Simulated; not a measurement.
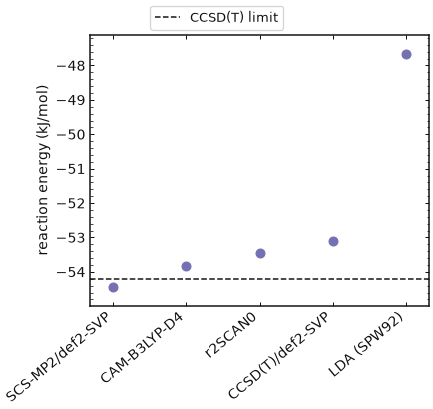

Electronic reaction energy of C₃H₈Si ([SiH3]C1CC1) + AlSiNH₅Cl ([SiH3][NH][AlH][Cl]) → AlSi₂NH₇Cl ([SiH3][N]([SiH3])[AlH][Cl]) + C₃H₆ (C1CC1) (SMILES in brackets) at several levels (functionals in def2-TZVPP unless a basis is named), isolated molecules at PBE0-D4 triple-zeta geometries, minima by their frequencies, no zero-point or thermal terms. The line is frozen-core CCSD(T) at the basis limit (MP2 extrapolated from triple and quadruple zeta, plus CCSD(T) less MP2 in a smaller set). No dispersion term is added to r2SCAN0. The distance of SCS-MP2/def2-SVP and CCSD(T)/def2-SVP to the limit includes basis error.

**What range do the values span, the line included?**

From −54.4 kJ/mol (SCS-MP2/def2-SVP) to −47.7 kJ/mol (LDA (SPW92)).

**Give the values.**

```csv
level,kJ/mol,less CCSD(T) limit
SCS-MP2/def2-SVP,−54.4,−0.2
CAM-B3LYP-D4,−53.8,0.4
r2SCAN0,−53.5,0.8
CCSD(T)/def2-SVP,−53.1,1.1
LDA (SPW92),−47.7,6.6
CCSD(T) limit,−54.2,0.0
```

Note: one conformer of each flexible molecule.
